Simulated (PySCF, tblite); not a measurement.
# C₂H₂ClF: changes of charge, electronic excitations, EPR parameters, part 2 of 2

tblite 0.8.0 and PySCF 2.14.0. Atoms count from 0. Earlier steps stand in the parts before.

## (11) Harmonic vibrations (C₂H₂ClF+ (doublet), [CH2]C(F)=[Cl+]): PBE0-D3(BJ)/def2-SVP

Job settings and geometry (Å):

```
{"job": {"xc": "PBE0", "basis": "def2-SVP", "d3": "d3bj", "grid": 2, "kind": "hessian"}, "charge": 1, "multiplicity": 2}
C     -0.741036    -0.238739    -0.050732
C      0.573910     0.265009     0.016308
F      0.755919     1.522577     0.044048
Cl     1.909716    -0.693819     0.063973
H     -0.917102    -1.318213    -0.074583
H     -1.575543     0.471692    -0.077969
```

Standard output:

```text
coarse grid: 6128 points
cycle   1  E = -636.2943555601  dE =  9.357e-01  |g| = 4.364e-01  |ddm| = 1.825e+00
cycle   2  E = -636.1638421150  dE =  1.305e-01  |g| = 7.296e-01  |ddm| = 9.076e-01
cycle   3  E = -636.3828928816  dE = -2.191e-01  |g| = 3.857e-02  |ddm| = 5.730e-01
cycle   4  E = -636.3834947210  dE = -6.018e-04  |g| = 1.275e-02  |ddm| = 5.940e-02
cycle   5  E = -636.3835709146  dE = -7.619e-05  |g| = 6.015e-03  |ddm| = 2.230e-02
cycle   6  E = -636.3835918137  dE = -2.090e-05  |g| = 1.860e-03  |ddm| = 7.988e-03
cycle   7  E = -636.3835939990  dE = -2.185e-06  |g| = 1.117e-03  |ddm| = 2.871e-03
final grid: 56512 points
cycle   8  E = -636.4519266106  dE = -9.973e-06  |g| = 3.157e-03  |ddm| = 8.149e-03
cycle   9  E = -636.4519230103  dE =  3.600e-06  |g| = 4.567e-03  |ddm| = 6.161e-03
cycle  10  E = -636.4519312611  dE = -8.251e-06  |g| = 5.042e-04  |ddm| = 3.609e-03
cycle  11  E = -636.4519313555  dE = -9.440e-08  |g| = 1.089e-04  |ddm| = 4.387e-04
cycle  12  E = -636.4519313641  dE = -8.559e-09  |g| = 6.789e-05  |ddm| = 2.054e-04
cycle  13  E = -636.4519313678  dE = -3.689e-09  |g| = 1.978e-05  |ddm| = 1.217e-04
cycle  14  E = -636.4519313680  dE = -2.551e-10  |g| = 1.358e-05  |ddm| = 3.808e-05
cycle  15  E = -636.4519313681  dE = -1.174e-10  |g| = 1.761e-06  |ddm| = 1.884e-05
cycle  16  E = -636.4519313681  dE = -1.251e-12  |g| = 5.764e-07  |ddm| = 3.398e-06
converged SCF energy = -636.4519313681

mode    cm-1
  1     365.5
  2     373.7
  3     470.2
  4     571.5
  5     772.0
  6     911.8
  7     992.1
  8    1329.7
  9    1425.5
 10    1542.2
 11    3167.5
 12    3308.4
ZPE 91.096  H(298)-E 104.428  G(298)-E 18.026 kJ/mol  S 289.79 J/(mol K)
```

Wall time 48 s (1 thread of Arm Neoverse V1, shared host); peak memory 1.1 GiB.

Zero-point energy 91.10 kJ/mol (xTB gave 83.85).

## (12) Single point (C2H2ClF): wB97X-D3(BJ)/ma-def2-TZVP

Geometry: PBE0-D3(BJ)/def2-SVP, that of another charge or spin state.

Job settings and geometry (Å):

```
{"job": {"kind": "sp", "xc": "wB97X", "basis": "ma-def2-TZVP", "d3": "d3bj", "grid": 2}, "charge": 0, "multiplicity": 1}
C     -0.741036    -0.238739    -0.050732
C      0.573910     0.265009     0.016308
F      0.755919     1.522577     0.044048
Cl     1.909716    -0.693819     0.063973
H     -0.917102    -1.318213    -0.074583
H     -1.575543     0.471692    -0.077969
```

Standard output:

```text
coarse grid: 6128 points
cycle   1  E = -637.4699863427  dE =  6.904e-01  |g| = 6.203e-01  |ddm| = 1.809e+00
cycle   2  E = -637.4638139448  dE =  6.172e-03  |g| = 7.039e-01  |ddm| = 6.592e-01
cycle   3  E = -637.5516213258  dE = -8.781e-02  |g| = 2.934e-02  |ddm| = 3.279e-01
cycle   4  E = -637.5519815920  dE = -3.603e-04  |g| = 1.714e-02  |ddm| = 4.988e-02
cycle   5  E = -637.5520611989  dE = -7.961e-05  |g| = 6.468e-03  |ddm| = 1.992e-02
cycle   6  E = -637.5520751023  dE = -1.390e-05  |g| = 2.553e-03  |ddm| = 8.703e-03
cycle   7  E = -637.5520771075  dE = -2.005e-06  |g| = 9.481e-04  |ddm| = 3.842e-03
final grid: 56512 points
cycle   8  E = -637.5453531803  dE = -3.337e-05  |g| = 6.498e-03  |ddm| = 2.388e-02
cycle   9  E = -637.5453540350  dE = -8.548e-07  |g| = 5.226e-03  |ddm| = 4.692e-03
cycle  10  E = -637.5453571355  dE = -3.101e-06  |g| = 9.025e-04  |ddm| = 2.187e-03
cycle  11  E = -637.5453572441  dE = -1.085e-07  |g| = 9.175e-05  |ddm| = 4.632e-04
cycle  12  E = -637.5453572470  dE = -2.970e-09  |g| = 3.064e-05  |ddm| = 1.249e-04
converged SCF energy = -637.5453572470
```

Run time: 3.2 s. Hardware: 1 thread of Arm Neoverse V1, shared host; peak memory 0.58 GiB.

## (13) Single point (C₂H₂ClF+ (doublet), [CH2]C(F)=[Cl+]): wB97X-D3(BJ)/ma-def2-TZVP

Geometry: PBE0-D3(BJ)/def2-SVP.

Job settings and geometry (Å):

```
{"job": {"kind": "sp", "xc": "wB97X", "basis": "ma-def2-TZVP", "d3": "d3bj", "grid": 2}, "charge": 1, "multiplicity": 2}
C     -0.741036    -0.238739    -0.050732
C      0.573910     0.265009     0.016308
F      0.755919     1.522577     0.044048
Cl     1.909716    -0.693819     0.063973
H     -0.917102    -1.318213    -0.074583
H     -1.575543     0.471692    -0.077969
```

Standard output:

```text
final grid: 56512 points
cycle   1  E = -637.1819052588  dE = -2.594e-02  |g| = 1.770e-01  |ddm| = 3.278e-01
cycle   2  E = -637.1869729770  dE = -5.068e-03  |g| = 1.479e-01  |ddm| = 1.943e-01
cycle   3  E = -637.1967942869  dE = -9.821e-03  |g| = 2.240e-02  |ddm| = 9.406e-02
cycle   4  E = -637.1970107017  dE = -2.164e-04  |g| = 7.131e-03  |ddm| = 1.360e-02
cycle   5  E = -637.1970835952  dE = -7.289e-05  |g| = 4.319e-03  |ddm| = 9.284e-03
cycle   6  E = -637.1971146245  dE = -3.103e-05  |g| = 1.480e-03  |ddm| = 7.098e-03
cycle   7  E = -637.1971222534  dE = -7.629e-06  |g| = 9.532e-04  |ddm| = 4.118e-03
cycle   8  E = -637.1971237782  dE = -1.525e-06  |g| = 2.494e-04  |ddm| = 1.997e-03
cycle   9  E = -637.1971239969  dE = -2.188e-07  |g| = 1.115e-04  |ddm| = 7.917e-04
cycle  10  E = -637.1971240312  dE = -3.422e-08  |g| = 5.498e-05  |ddm| = 2.612e-04
cycle  11  E = -637.1971240434  dE = -1.227e-08  |g| = 2.034e-05  |ddm| = 1.954e-04
cycle  12  E = -637.1971240447  dE = -1.301e-09  |g| = 1.609e-05  |ddm| = 5.200e-05
converged SCF energy = -637.1971240447
```

It took 7.4 s on 1 thread of Arm Neoverse V1, shared host; peak memory 0.6 GiB.

## (14) Single point (C₂H₂ClF): wB97X-D3(BJ)/ma-def2-TZVP in acetonitrile

Geometry: PBE0-D3(BJ)/def2-SVP.

Job settings and geometry (Å):

```
{"job": {"kind": "sp", "xc": "wB97X", "basis": "ma-def2-TZVP", "d3": "d3bj", "grid": 2, "solvent": "acetonitrile"}, "charge": 0, "multiplicity": 1}
C     -0.766881    -0.021298    -0.039332
C      0.553457     0.099191     0.020307
F      1.167173     1.264819     0.082680
Cl     1.661384    -1.213496     0.026250
H     -1.231560    -1.003946    -0.089401
H     -1.382952     0.878592    -0.036897
```

Standard output:

```text
final grid: 56512 points
cycle   1  E = -637.5621766319  dE = -2.574e-04  |g| = 9.757e-03  |ddm| = 9.705e-02
cycle   2  E = -637.5622049046  dE = -2.827e-05  |g| = 7.367e-03  |ddm| = 3.228e-02
cycle   3  E = -637.5622164174  dE = -1.151e-05  |g| = 2.240e-03  |ddm| = 7.484e-03
cycle   4  E = -637.5622190987  dE = -2.681e-06  |g| = 6.403e-04  |ddm| = 8.693e-03
cycle   5  E = -637.5622192874  dE = -1.888e-07  |g| = 2.519e-04  |ddm| = 1.454e-03
cycle   6  E = -637.5622193138  dE = -2.631e-08  |g| = 1.213e-04  |ddm| = 4.174e-04
cycle   7  E = -637.5622193202  dE = -6.451e-09  |g| = 2.105e-05  |ddm| = 3.220e-04
converged SCF energy = -637.5622193202
```

Run time: 3.1 s. Hardware: 1 thread of Arm Neoverse V1, shared host; peak memory 0.61 GiB.

## (15) Single point (C2H2ClF+ (doublet), [CH2]C(F)=[Cl+]): wB97X-D3(BJ)/ma-def2-TZVP in acetonitrile

Geometry: PBE0-D3(BJ)/def2-SVP.

Job settings and geometry (Å):

```
{"job": {"kind": "sp", "xc": "wB97X", "basis": "ma-def2-TZVP", "d3": "d3bj", "grid": 2, "solvent": "acetonitrile"}, "charge": 1, "multiplicity": 2}
C     -0.741036    -0.238739    -0.050732
C      0.573910     0.265009     0.016308
F      0.755919     1.522577     0.044048
Cl     1.909716    -0.693819     0.063973
H     -0.917102    -1.318213    -0.074583
H     -1.575543     0.471692    -0.077969
```

Standard output:

```text
final grid: 56512 points
cycle   1  E = -637.2960573581  dE = -6.290e-04  |g| = 1.775e-02  |ddm| = 8.737e-02
cycle   2  E = -637.2961308873  dE = -7.353e-05  |g| = 1.683e-02  |ddm| = 3.185e-02
cycle   3  E = -637.2962350232  dE = -1.041e-04  |g| = 2.870e-03  |ddm| = 8.804e-03
cycle   4  E = -637.2962478478  dE = -1.282e-05  |g| = 1.796e-03  |ddm| = 5.624e-03
cycle   5  E = -637.2962548556  dE = -7.008e-06  |g| = 7.955e-04  |ddm| = 4.486e-03
cycle   6  E = -637.2962567802  dE = -1.925e-06  |g| = 3.535e-04  |ddm| = 2.103e-03
cycle   7  E = -637.2962571626  dE = -3.823e-07  |g| = 1.125e-04  |ddm| = 1.332e-03
cycle   8  E = -637.2962571873  dE = -2.474e-08  |g| = 4.806e-05  |ddm| = 3.005e-04
cycle   9  E = -637.2962571926  dE = -5.321e-09  |g| = 2.080e-05  |ddm| = 1.095e-04
converged SCF energy = -637.2962571926
```

Run time: 6 s. Hardware: 1 thread of Arm Neoverse V1, shared host; peak memory 0.59 GiB.

## (16) Changes of charge: wB97X-D3(BJ)/ma-def2-TZVP

This step combines the energies above: geometries from PBE0-D3(BJ)/def2-SVP, zero-point and thermal terms from PBE0-D3(BJ)/def2-SVP.

Job settings and geometry (Å):

```
{"job": {"kind": "rx", "dirs": [1], "geom": {"xc": "PBE0", "basis": "def2-SVP", "d3": "d3bj", "grid": 1}, "hess": 1, "level": {"xc": "wB97X", "basis": "ma-def2-TZVP", "d3": "d3bj", "solvents": ["acetonitrile"]}}, "charge": 0, "multiplicity": 1}
C     -0.766881    -0.021298    -0.039332
C      0.553457     0.099191     0.020307
F      1.167173     1.264819     0.082680
Cl     1.661384    -1.213496     0.026250
H     -1.231560    -1.003946    -0.089401
H     -1.382952     0.878592    -0.036897
```

Output (the driver's rows laid out field by field):

```text
ionisation and electron attachment, wB97X-D3(BJ)/ma-def2-TZVP // PBE0-D3(BJ)/def2-SVP

row 1
  change                  oxidation
  charge                  1
  multiplicity            2
  vertical_ev             10.145
  vertical_s2             0.756
  formula                 C2H2ClF
  smiles                  [CH2]C(F)=[Cl+]
  kept                    yes
  pieces                  1
  point_group             Cs
  adiabatic_electronic_ev 9.862
  adiabatic_ev            9.8429
  free_energy_ev          9.8227
  s2                      0.755
  bonds_moved             0 1 1.327 1.41; 1 3 1.718 1.645; 1 2 1.319 1.271; 0 4 1.088 1.094
  spin_on                 0 C 0.665; 3 Cl 0.166; 1 C 0.141
  charge_moved            3 Cl 0.319; 0 C 0.274; 2 F 0.134; 1 C 0.132
  vertical_back_ev        9.4759
  relaxation_parent_ev    0.3861
  relaxation_ion_ev       0.283
  reorganisation_ev       0.6691
  solution                solvent acetonitrile, absolute_potential_v 7.1978, solvation_parent_kj -7.01, solvation_ion_kj -260.27
```

Wall time 2.1 min (1 thread of Arm Neoverse V1, shared host); peak memory 0.59 GiB.

Energy taken up on oxidation, or given off on reduction (eV; adiabatic with zero-point energy):

| change | product | vertical | adiabatic | free energy | reorganisation | ⟨S²⟩ |
| --- | --- | --- | --- | --- | --- | --- |
| oxidation (multiplicity 2) | [CH2]C(F)=[Cl+] | 10.14 | 9.84 | 9.82 | 0.67 | 0.76 |

On oxidation to multiplicity 2 charge changes most on Cl3 (+0.32 e), C0 (+0.27 e), F2 (+0.13 e); the spin sits on C0 (0.67), Cl3 (0.17), C1 (0.14); the bond C0–C1 goes from 1.327 to 1.410 Å; the absolute potential is 7.20 V in acetonitrile.

## (17) Electronic excitations: TDDFT B3LYP/def2-SVPD

Job settings and geometry (Å):

```
{"job": {"kind": "uv", "xc": "B3LYP", "basis": "def2-SVPD", "nstates": 6, "ntriplets": 0}, "charge": 0, "multiplicity": 1}
C     -0.766881    -0.021298    -0.039332
C      0.553457     0.099191     0.020307
F      1.167173     1.264819     0.082680
Cl     1.661384    -1.213496     0.026250
H     -1.231560    -1.003946    -0.089401
H     -1.382952     0.878592    -0.036897
```

Level: TDDFT B3LYP/def2-SVPD, vertical, gas phase, core orbitals frozen in the response.

Standard output:

```text
coarse grid: 6128 points
cycle   1  E = -637.0471688125  dE =  4.920e-01  |g| = 5.270e-01  |ddm| = 3.322e+00
cycle   2  E = -636.9396520739  dE =  1.075e-01  |g| = 8.781e-01  |ddm| = 1.514e+00
cycle   3  E = -637.1039220228  dE = -1.643e-01  |g| = 8.039e-02  |ddm| = 1.060e+00
cycle   4  E = -637.1053655069  dE = -1.443e-03  |g| = 4.044e-02  |ddm| = 1.649e-01
cycle   5  E = -637.1056707659  dE = -3.053e-04  |g| = 1.136e-02  |ddm| = 4.787e-02
cycle   6  E = -637.1056961834  dE = -2.542e-05  |g| = 2.213e-03  |ddm| = 1.826e-02
cycle   7  E = -637.1056973494  dE = -1.166e-06  |g| = 6.053e-04  |ddm| = 3.471e-03
final grid: 56512 points
cycle   8  E = -637.1782671528  dE = -1.374e-05  |g| = 4.690e-03  |ddm| = 3.944e-02
cycle   9  E = -637.1782611592  dE =  5.994e-06  |g| = 6.964e-03  |ddm| = 1.308e-02
cycle  10  E = -637.1782721142  dE = -1.096e-05  |g| = 6.154e-04  |ddm| = 7.999e-03
cycle  11  E = -637.1782721867  dE = -7.250e-08  |g| = 1.742e-04  |ddm| = 8.144e-04
cycle  12  E = -637.1782721934  dE = -6.685e-09  |g| = 5.553e-05  |ddm| = 3.328e-04
cycle  13  E = -637.1782721940  dE = -6.210e-10  |g| = 2.507e-05  |ddm| = 1.086e-04
converged SCF energy = -637.1782721940

Static polarisability (au): isotropic 41.084, principal 29.600 38.713 54.940

Singlet excitations
state   eV       nm        f      main configurations
  1   6.4787    191.4   0.00005   H->L+1 0.90, H->L+2 0.08
  2   6.9021    179.6   0.31518   H->L 0.92
  3   6.9931    177.3   0.00633   H->L+2 0.91, H->L+1 0.08
  4   7.5787    163.6   0.00038   H-1->L 1.00
  5   7.9399    156.2   0.01480   H->L+3 0.95
  6   8.3154    149.1   0.01333   H-1->L+1 0.93
```

It took 3.6 s on 1 thread of Arm Neoverse V1, shared host; peak memory 0.46 GiB.

Frontier orbitals and where they lie:

| orbital | eV | atoms |
| --- | --- | --- |
| HOMO−3 | -11.37 | F2 41 %, Cl3 28 %, C1 13 % |
| HOMO−2 | -10.20 | Cl3 63 %, C1 16 %, F2 15 % |
| HOMO−1 | -9.40 | Cl3 83 %, C1 6 %, F2 5 % |
| HOMO | -7.51 | C0 36 %, C1 27 %, Cl3 23 % |
| LUMO | -0.55 | C1 35 %, C0 31 %, Cl3 12 % |
| LUMO+1 | 0.18 | Cl3 58 %, C1 23 %, C0 8 % |
| LUMO+2 | 0.59 | Cl3 31 %, C0 27 %, C1 16 % |

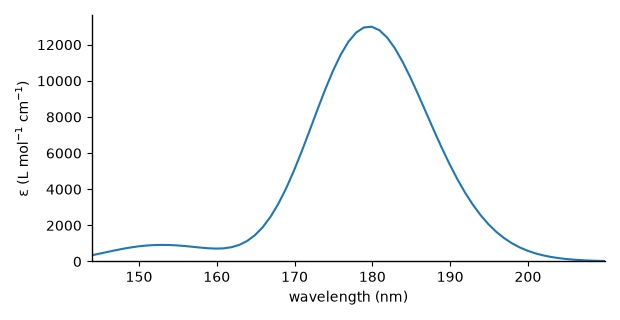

Absorption spectrum: each of the 6 states is a Gaussian band of 0.4 eV half-width at 1/e. Beyond the last state computed it falls off for lack of states.

Ground-state properties from the same run:

| property | computed |
| --- | --- |
| dipole moment (D) | 1.35 |
| polarisability (Å³) | 6.09 |
| HOMO–LUMO gap (eV) | 6.96 |
| −ε(HOMO) (eV) | 7.51 |

## (18) EPR parameters (C2H2ClF+ (doublet), [CH2]C(F)=[Cl+]): UKS B3LYP, pcH-1 on C Cl F H

Job settings and geometry (Å):

```
{"job": {"kind": "epr", "basis": "pcH-1"}, "charge": 1, "multiplicity": 2}
C     -0.741036    -0.238739    -0.050732
C      0.573910     0.265009     0.016308
F      0.755919     1.522577     0.044048
Cl     1.909716    -0.693819     0.063973
H     -0.917102    -1.318213    -0.074583
H     -1.575543     0.471692    -0.077969
```

With the program's defaults for keys left out, this is: UKS B3LYP, pcH-1 on C Cl F H, non-relativistic, mean-field spin-orbit, GIAO.

Standard output:

```text
UKS, coarse grid
  cycle   1  E = -636.99086575  |g| = 4.48e-01
  cycle   2  E = -636.83680590  |g| = 7.93e-01
  cycle   3  E = -637.07253853  |g| = 5.81e-02
  cycle   4  E = -637.07331812  |g| = 2.20e-02
  cycle   5  E = -637.07347450  |g| = 9.06e-03
  cycle   6  E = -637.07351891  |g| = 2.23e-03
  cycle   7  E = -637.07351987  |g| = 1.41e-03
  cycle   8  E = -637.07352170  |g| = 4.11e-04
UKS, final grid
  cycle   1  E = -637.07351831  |g| = 6.06e-04
  cycle   2  E = -637.07351804  |g| = 1.10e-03
  cycle   3  E = -637.07351845  |g| = 5.17e-05
  cycle   4  E = -637.07351845  |g| = 2.72e-05
internal stability: stable
E = -637.07351845 Eh   <S^2> = 0.7530 (exact 0.7500)
g shifts (ppm)      1          2          3
  rmc          -199       -199       -199
  gc             -3         46         47
  oz_so        -146       7694      13106
  total        -348       7541      12954
hyperfine (MHz)  atom isotope    a_iso     a_fc   dipolar eigenvalues
    0   13C      54.88      55.23    -56.10    -55.29    111.39
    1   13C     -13.96     -14.39    -18.48    -13.43     31.90
    2   19F      52.05      47.81   -133.30   -129.58    262.88
    3  35Cl       8.63       7.22    -37.50    -35.81     73.32
    4    1H     -47.58     -47.53    -24.42     -4.69     29.11
    5    1H     -47.10     -47.07    -24.75     -4.49     29.24
```

It took 29 s on 1 thread of Arm Neoverse V1, shared host; peak memory 0.44 GiB.

Principal g values 2.00197, 2.00986, 2.01527; g(iso) = 2.00903, against 2.00232 for a free electron.

Hyperfine couplings; where a row names several nuclei, a(iso) is their mean (it holds for fast rotation or exchange) and the dipolar term the largest among them:

| nuclei | isotope | a(iso) (MHz) | a(iso) (G, at g = 2.0023) | largest dipolar term (MHz) |
| --- | --- | --- | --- | --- |
| C0 | 13C | 54.9 | 19.6 | 111.4 |
| F2 | 19F | 52.1 | 18.6 | 262.9 |
| H4, H5 | 1H | -47.3 | -16.9 | 29.2 |
| C1 | 13C | -14.0 | -5.0 | 31.9 |
| Cl3 | 35Cl | 8.6 | 3.1 | 73.3 |

Mulliken spin populations:

| atom | value (e) |
| --- | --- |
| C0 | 0.68 |
| C1 | 0.14 |
| F2 | 0.06 |
| Cl3 | 0.18 |
| H4 | -0.03 |
| H5 | -0.03 |

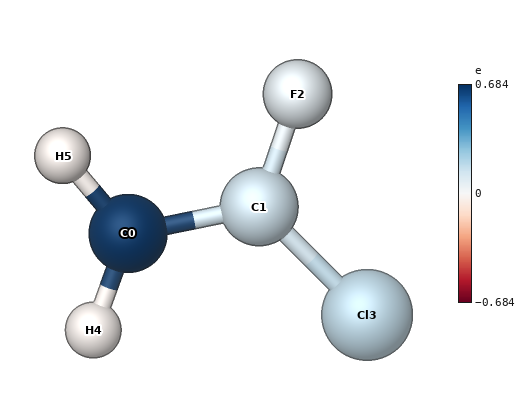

Mulliken spin populations, as colours on the atoms.

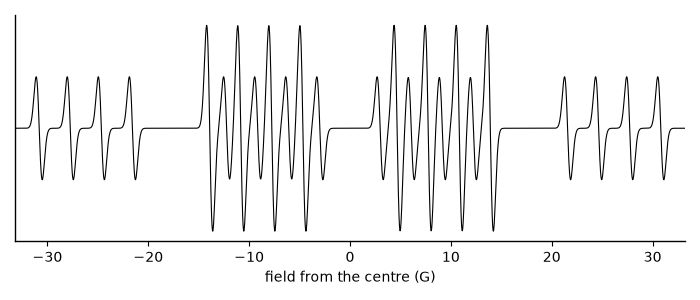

First-order isotropic spectrum (first derivative, main isotopes with spin only, couplings over 0.8 MHz, Gaussian width 0.3 G; couplings of the frozen geometry, rotation of groups not averaged beyond the rows shown).

## (19) Spectra of the species

Job settings and geometry (Å):

```
{"job": {"kind": "rx", "dirs": [1], "geom": {"xc": "PBE0", "basis": "def2-SVP", "d3": "d3bj", "grid": 1}, "hess": 1, "level": {"xc": "wB97X", "basis": "ma-def2-TZVP", "d3": "d3bj", "solvents": ["acetonitrile"]}, "spectra": true}, "charge": 0, "multiplicity": 1}
C     -0.766881    -0.021298    -0.039332
C      0.553457     0.099191     0.020307
F      1.167173     1.264819     0.082680
Cl     1.661384    -1.213496     0.026250
H     -1.231560    -1.003946    -0.089401
H     -1.382952     0.878592    -0.036897
```

Standard output:

```text
uv C=C(F)Cl +0: TDDFT B3LYP/def2-SVPD, vertical, gas phase, core orbitals frozen in the response
epr [CH2]C(F)=[Cl+] +1: UKS B3LYP, pcH-1 on C Cl F H, non-relativistic, mean-field spin-orbit, GIAO
```

Wall time 32 s (1 thread of Arm Neoverse V1, shared host); peak memory 0.44 GiB.

This step only lists the spectra that were run on the species above.

## (20) Results

What follows sums up all 2 parts.

| quantity | value |
| --- | --- |
| strongest single infrared mode (GFN2-xTB) | 1104 cm⁻¹, 179 km/mol |
| zero-point energy (GFN2-xTB) | 21.2 kcal/mol |
| point group | Cs |
| rotational constants (main isotopes) | 10.72, 5.10, 3.46 GHz |
| ionisation energy (wB97X-D3(BJ)/ma-def2-TZVP) | vertical 10.14 eV, adiabatic 9.84 eV |
| lowest singlet (B3LYP/def2-SVPD) | 6.48 eV (191 nm), f = 0.000 |
| brightest single state of those computed | state 2, 6.90 eV, f = 0.315 |

What this shows: No mode is imaginary among the 12: a minimum at this level. The strongest single mode, at 1104 cm⁻¹, moves mainly C1. GFN2-xTB is a fitted tight-binding method: band positions and strengths are rough. Its intensities can rank the bands wrongly. Relaxing lowered the energy by 0.021 eV in 5 steps; the close pair that moved most is C1–F2, from 1.337 to 1.319 Å (PBE0/def2-SVP). At wB97X-D3(BJ)/ma-def2-TZVP, relaxation with the zero-point term after oxidation moves the energy taken up from 10.14 eV (vertical) to 9.84 eV (adiabatic, with zero-point energy). The lowest singlet, at 6.48 eV, is HOMO→LUMO+1 0.90, HOMO→LUMO+2 0.08 and is dark; of the 6 states computed, the strongest absorption comes from state 2 at 6.90 eV.
